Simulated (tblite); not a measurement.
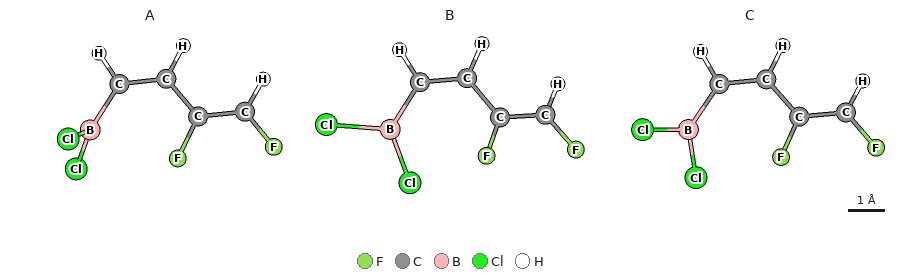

3 geometries from one relaxation of C₄H₃BCl₂F₂, in shuffled order. A ball-and-stick model, seen face on.

The calculation used GFN2-xTB geometry optimisation, gas phase in tblite. 

Put them in the order of the run, from the start to the converged end.

B, C, A. They are steps 0, 41, 91, at +11.4 kcal/mol, +0.51 kcal/mol relative to the last. Over 91 geometry steps the energy falls by 11.4 kcal/mol. The atom that moves furthest after the best rigid fit is a Cl atom (1.68 Å). Largest moves by element: Cl 1.68 Å, H 0.72 Å, F 0.64 Å, C 0.35 Å, B 0.07 Å. Some distances before and after: B–Cl 1.851 → 1.716 Å, C–C 1.475 → 1.447 Å, C–F 1.370 → 1.349 Å, C–H 1.096 → 1.078 Å. Bond angles that change, for instance: F–C–H 119.4° → 113.3°, F–C–C 121.5° → 116.0°, C–C–H 117.9° → 121.8°. Groups turn about B–C by about 60°, C–C by about 25°. Cost: 1.2 s on 1 thread of Arm Neoverse N1 (shared host).
